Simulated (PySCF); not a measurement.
# C5H9NO2: the cost of one run

Programs: PySCF 2.14.0, with density-fitted response routines of our own. Each step states its level of theory. These are calculated values for one molecule, in the gas phase or a continuum, unless marked as measured. Atoms count from 0, in the outputs and in this text.

## (1) The molecule as given

17 atoms, charge 0, multiplicity 1; geometry from: GFN2-xTB. The atoms were then displaced at random by about 0.01 Å, so the start is not that level's minimum.

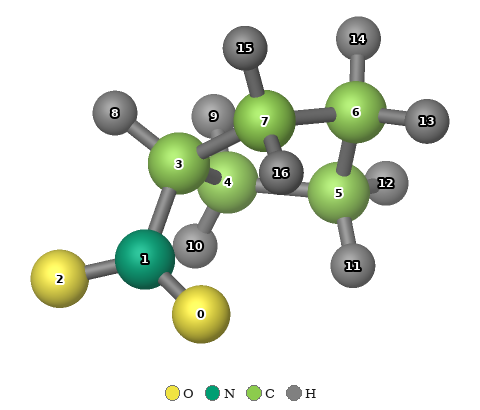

The starting geometry (oxygen yellow, nitrogen teal, carbon green, hydrogen grey), atoms numbered; sticks join atoms by distance.

## (2) Optimising the geometry at PBE0-D3(BJ)/def2-SVP

What the job is given:

```
{"job": {"xc": "PBE0", "basis": "def2-SVP", "d3": "d3bj", "grid": 1, "shake": 0.01, "kind": "geom"}, "charge": 0, "multiplicity": 1}
O      1.565420     1.131940    -1.409060
N      1.896210     0.513600    -0.456960
O      3.014890     0.152540    -0.252260
C      0.913820     0.086410     0.524710
C      0.257120    -1.225760    -0.022670
C     -1.009540    -0.748240    -0.726630
C     -1.526270     0.322100     0.216750
C     -0.258260     1.092920     0.629300
H      1.418740    -0.074860     1.481740
H     -0.000450    -1.867220     0.837950
H      0.936730    -1.766180    -0.652400
H     -0.745140    -0.310310    -1.681420
H     -1.741640    -1.553420    -0.895050
H     -2.283920     0.976670    -0.251490
H     -2.006420    -0.151640     1.086720
H     -0.355160     1.514480     1.645610
H     -0.092630     1.918810    -0.064660
```

Command:

```sh
OMP_NUM_THREADS=1 python probes_run.py task.json out
```

One launch serves the whole session: the jobs run in the order shown.

**Question.** How long does this first job take on 1 thread of AMD EPYC 7B13, shared host, and how much memory does it need?

About 70 s, with a peak of 0.73 GiB.
